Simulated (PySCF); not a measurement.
Run report: C₄H₆F₄N₂Ti, excited-state calculation

C₄H₆F₄N₂Ti (cis-Ti(NCMe)2F4), computed with TDDFT CAM-B3LYP/def2-SVPD, vertical, gas phase, core orbitals frozen in the response (PySCF 2.14.0).

The geometry comes from this level: PBE0-D3(BJ)/def2-SVP. It belongs to a series of runs on one base structure; here: cis, NCMe.

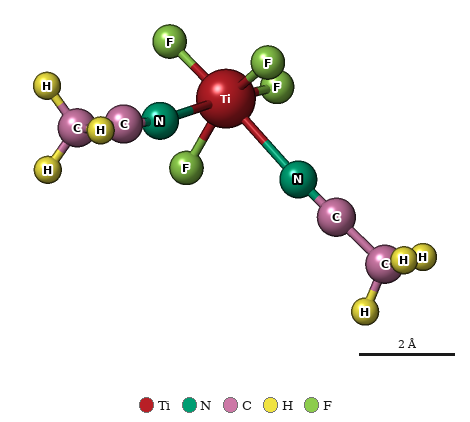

Fig. 1: The structure (ball-and-stick view, seen at a tilt). Sticks mark near contacts. Bond lengths as drawn: C–C 1.45 Å, C–H 1.10 Å, C–N 1.15 Å, F–Ti 1.74 to 1.77 Å and N–Ti 2.39 to 2.40 Å.

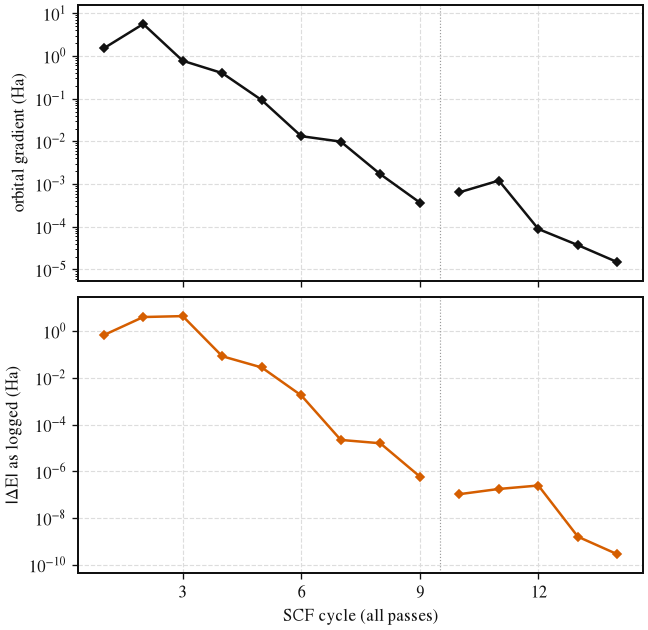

Fig. 2: Convergence of the self-consistent field: orbital gradient and size of the energy change against the SCF cycle. The dotted line marks the change from a coarse to the final integration grid. The first 9 cycles use a coarse grid, the final grid takes over at cycle 10, and the field converges after 14 cycles in all.

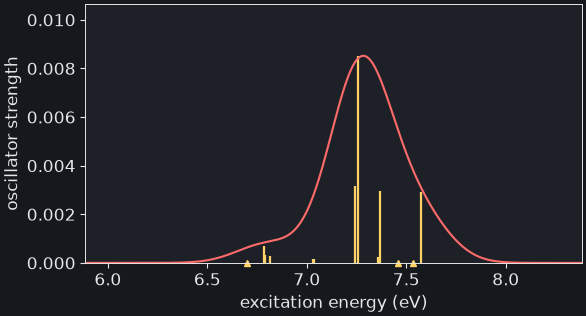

Fig. 3: Computed excitations as sticks (degenerate states added up, dark ones marked on the axis), with a Gaussian envelope of 0.35 eV full width at half maximum, scaled to the tallest. Of the 15 states the lowest lies at 6.70 eV (f = 0.000); the strongest line is at 7.26 eV, or 171 nm (f = 0.009, summed over 2 states that lie within 0.004 eV).

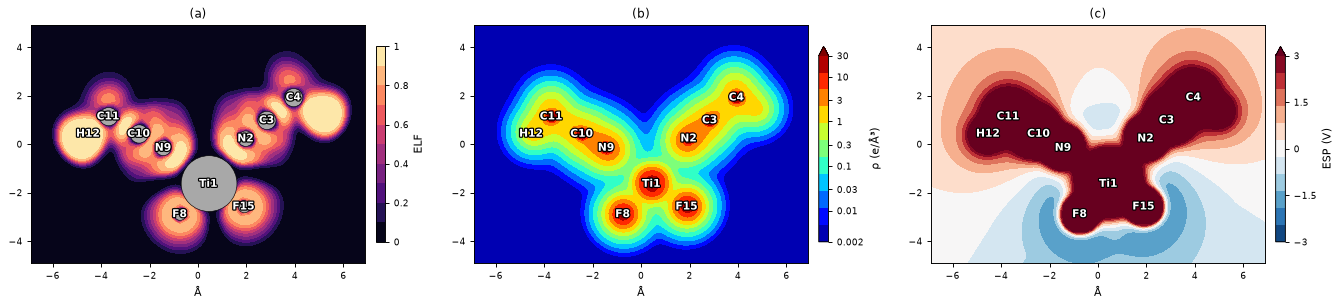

Fig. 4: (a) ELF; (b) total electron density; (c) electrostatic potential on the plane of atoms N2, Ti1 and N9. Grey discs, where drawn, cover atomic cores. Atoms in the plane: Ti, N, C, F and H. C–C (1.45 Å): ρ is about 1.8 e/Å³ halfway; the ELF peaks at about 0.95 between the atoms, which marks a shared electron pair. Ti–N (2.39 Å): ρ is about 0.23 e/Å³ halfway; the ELF peaks at about 0.95 in the valence shell of N, 0.6 Å from its nucleus, and is about 0.10 at the midpoint, which marks a largely ionic contact. C–H (1.10 Å): ρ at the midpoint is about 2 e/Å³; the ELF climbs to about 1 towards the hydrogen, as it does in any bond to H (a covalent bond by its length).

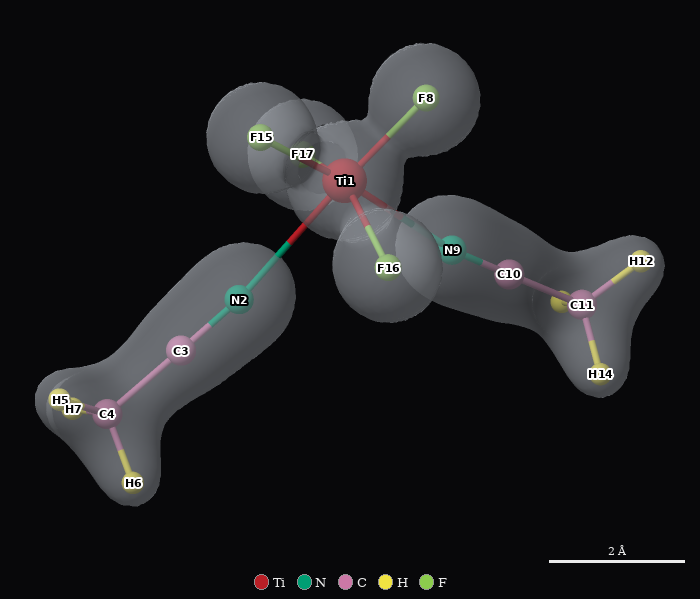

Fig. 5: Isosurface of the total electron density at 0.6 e/Å³ (grey), seen at a tilt. At this value the surface falls into three separate pieces. It is pinched off along the Ti–N (2.39 Å) contacts. On the grid the lowest density along these lines, outside the cores, is 3.3 e/Å³ (C–N, 1.15 Å), 1.8 e/Å³ (C–C, 1.45 Å), 1.1 e/Å³ (Ti–F, 1.74 Å) and 0.23 e/Å³ (Ti–N, 2.39 Å).

These pictures come from the run below.

Input file:
```
{"job": {"kind": "uv", "xc": "CAM-B3LYP", "basis": "def2-SVPD", "ip": false, "nstates": 15}, "charge": 0, "multiplicity": 1}
Ti    -1.192024    -0.298881    -1.540013
N     -1.484449    -0.280896     0.837903
C     -1.818577    -0.292325     1.939975
C     -2.247754    -0.316821     3.324237
H     -3.345852    -0.290969     3.370300
H     -1.847393     0.555821     3.859060
H     -1.891015    -1.235109     3.811567
F     -0.860637    -0.293820    -3.248890
N      1.139189     0.197348    -1.315869
C      2.270600     0.407439    -1.362332
C      3.691554     0.680297    -1.435487
H      3.984944     0.829975    -2.484414
H      4.260371    -0.164958    -1.023121
H      3.930565     1.589113    -0.865416
F     -2.895345    -0.659138    -1.561527
F     -1.210511     1.434885    -1.182716
F     -0.512186    -1.862563    -1.062997
```

The first line tells a small driver script what to run in PySCF; the rest is the geometry in Å.

Launched with:
```bash
OMP_NUM_THREADS=2 python <driver script> task.json out
```

Log:
```
coarse grid: 74448 points
cycle   1  E = -1513.4112968197  dE =  6.736e-01  |g| = 1.509e+00  |ddm| = 9.977e+00
cycle   2  E = -1509.3903355132  dE =  4.021e+00  |g| = 5.629e+00  |ddm| = 8.636e+00
cycle   3  E = -1513.7930742967  dE = -4.403e+00  |g| = 7.742e-01  |ddm| = 6.807e+00
cycle   4  E = -1513.8776281913  dE = -8.455e-02  |g| = 3.981e-01  |ddm| = 1.401e+00
cycle   5  E = -1513.9055722586  dE = -2.794e-02  |g| = 9.256e-02  |ddm| = 3.780e-01
cycle   6  E = -1513.9073539917  dE = -1.782e-03  |g| = 1.323e-02  |ddm| = 2.600e-01
cycle   7  E = -1513.9073762270  dE = -2.224e-05  |g| = 9.859e-03  |ddm| = 3.675e-02
cycle   8  E = -1513.9073922160  dE = -1.599e-05  |g| = 1.703e-03  |ddm| = 8.605e-03
cycle   9  E = -1513.9073928200  dE = -6.040e-07  |g| = 3.685e-04  |ddm| = 4.266e-03
final grid: 158720 points
cycle  10  E = -1513.9071659792  dE = -1.062e-07  |g| = 6.400e-04  |ddm| = 4.976e-03
cycle  11  E = -1513.9071658016  dE =  1.776e-07  |g| = 1.206e-03  |ddm| = 2.321e-03
cycle  12  E = -1513.9071660511  dE = -2.494e-07  |g| = 8.822e-05  |ddm| = 1.722e-03
cycle  13  E = -1513.9071660527  dE = -1.612e-09  |g| = 3.704e-05  |ddm| = 2.258e-04
cycle  14  E = -1513.9071660530  dE = -2.851e-10  |g| = 1.476e-05  |ddm| = 5.623e-05
converged SCF energy = -1513.9071660530

Static polarisability (au): isotropic 94.086, principal 76.978 92.218 113.063

Singlet excitations
state   eV       nm        f      main configurations
  1   6.6993    185.1   0.00000   H->L 0.58, H-7->L 0.38
  2   6.7852    182.7   0.00070   H-1->L 0.58, H-6->L 0.27
  3   6.7896    182.6   0.00032   H-4->L 0.77, H-2->L 0.12
  4   6.8175    181.9   0.00027   H-3->L 0.72, H-5->L 0.15
  5   7.0307    176.3   0.00018   H-3->L+1 0.33, H-1->L+1 0.25, H-6->L+1 0.15
  6   7.0369    176.2   0.00015   H-3->L+1 0.47, H-1->L+1 0.16, H-6->L+1 0.12
  7   7.2435    171.2   0.00318   H-4->L+1 0.33, H-9->L 0.27, H-6->L 0.16
  8   7.2570    170.8   0.00600   H-8->L 0.22, H-6->L+1 0.15, H-2->L 0.15
  9   7.2604    170.8   0.00252   H-9->L 0.36, H-4->L+1 0.23, H-6->L 0.10
 10   7.3567    168.5   0.00023   H-8->L+1 0.57, H-2->L+1 0.33
 11   7.3699    168.2   0.00296   H->L+1 0.45, H-7->L+1 0.26, H-1->L+2 0.13
 12   7.4601    166.2   0.00000   H-4->L+2 0.82, H-2->L+2 0.09
 13   7.5326    164.6   0.00005   H-7->L 0.28, H->L 0.18, H->L+6 0.13
 14   7.5714    163.8   0.00059   H-6->L+2 0.41, H-1->L+2 0.29
 15   7.5736    163.7   0.00232   H-9->L+1 0.39, H->L+2 0.26, H-7->L+2 0.13

Triplet excitations (Tamm-Dancoff, eV): 6.3273 6.3434 6.5509 6.5953
```

Results in brief:

| quantity | value |
| --- | --- |
| outcome | converged |
| total energy | −1513.907166 hartree |
| HOMO | −11.40 eV |
| LUMO | −0.56 eV |
| dipole moment | 9.23 D |
| mean polarisability | 94.09 a.u. |
| lowest singlet excitation | 6.70 eV |
| hardware | 2 CPU threads, shared host |
| wall time | 84 s (CPU time 3.1 min) |
| peak memory | 2 GiB |

Hardware used: 2 threads of Intel Xeon 6975P-C. The machine was shared with other jobs.
